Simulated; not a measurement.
# BClH₄O₂Si···HCl: what the fields show

```
atom    x (Å)    y (Å)    z (Å)
   B  -0.0785   0.4177  -0.4041
  Cl  -0.0631  -0.2503   2.5909
   O   1.2137   0.0193  -0.3951
   H   1.3210  -0.8877  -0.7153
  Cl  -1.3563  -0.6182  -1.1047
   O  -0.3623   1.6698   0.1028
  Si  -1.7286   2.6274   0.2461
   H  -2.9215   1.9671  -0.3375
   H  -1.9381   2.8912   1.6915
   H  -1.4557   3.9039  -0.4596
   H   0.3745   0.8756   2.0297
```

Not at a stationary point (largest force 1.1 eV/Å).

The calculation used an electronic-structure code, RKS r2SCAN/6-31G*.

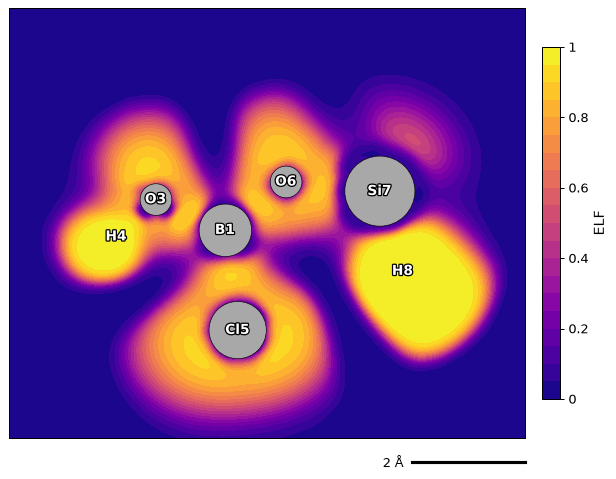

Figure 1. ELF on the plane of atoms O6, Si7 and H8. Grey discs cover the atomic cores.

Describe what can be read from this map.

The plane passes through B, O, H, Cl and Si nuclei.
B–O (1.35 Å): the ELF peaks at about 0.90 between the atoms: a short, strongly polar bond.
Si–O (1.67 Å): the ELF peaks at about 0.85 between the atoms (a polar covalent bond).
B–Cl (1.79 Å): the ELF peaks at about 0.90 between the atoms; a polar covalent bond.
O–H (0.97 Å): the ELF climbs to about 1 towards the hydrogen, as it does in any bond to H: an ordinary covalent bond to hydrogen.
Si–H (1.48 Å): the ELF climbs to about 1 towards the hydrogen.
The ELF also peaks beside Cl5, O3 and O6, away from the bonds: lone-pair regions.

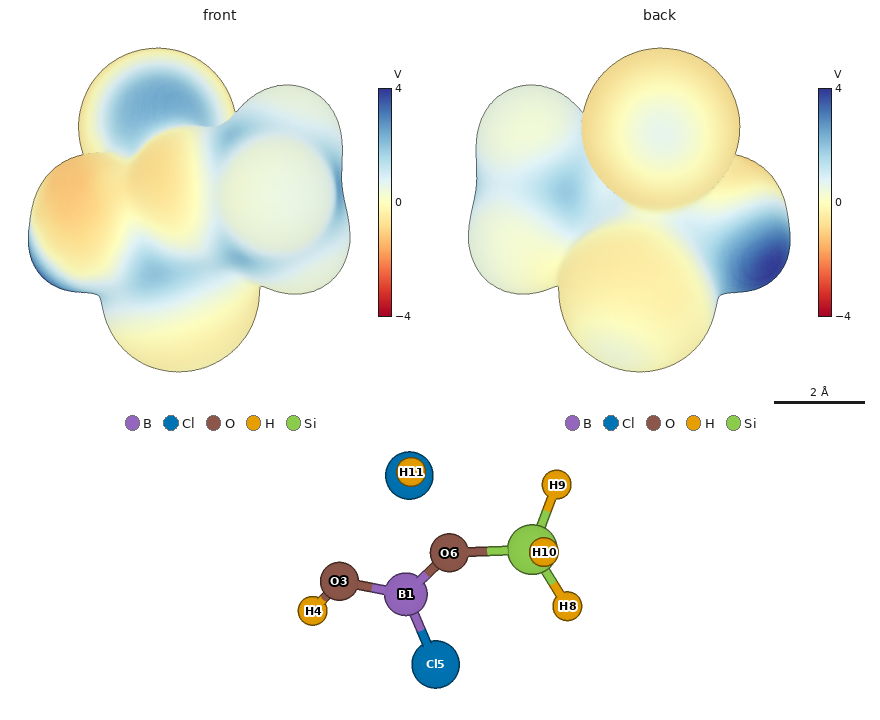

Figure 2. The electrostatic potential painted on the density surface at 0.004 e/bohr³, seen from the front and from behind; the colour scale runs from red (negative) to blue (positive). The bare structure is drawn below in the same view.

Describe the electrostatic potential map.

The most negative region (about −1.2 V) lies over O3, the most positive (about +3.8 V) over H4. Cl2 shows a σ-hole: about +0.6 V at the tip opposite its bond, against about −0.4 V on its flanks. Cl5 shows a σ-hole: about +0.3 V at the tip opposite its bond, against about −0.1 V on its flanks. O3 is a likely acceptor of a hydrogen bond.

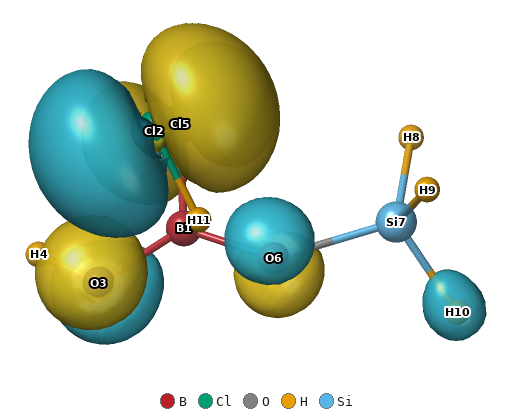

Figure 3. One frontier orbital at ±0.1 Å⁻³ᐟ² (yellow and cyan are the two phases), seen from one side.

Which orbital is it: HOMO or LUMO?

The HOMO, at −7.98 eV. It lies mainly on Cl2 (about 55 %), Cl5 (about 15 %) and O3 (about 15 %).

Timing: the r2SCAN/6-31G* relaxation behind this (11 atoms in its input) needed 28 s of wall time on 4 threads of Arm Neoverse V2, with a peak memory of 0.2 GiB. Launch command: `dft run input.yaml --threads 4 --pin off --max-ram 5120MiB --backend cpu --events-out ev --progress --plain --runs-dir out`. The host was shared, and the program was a development build.
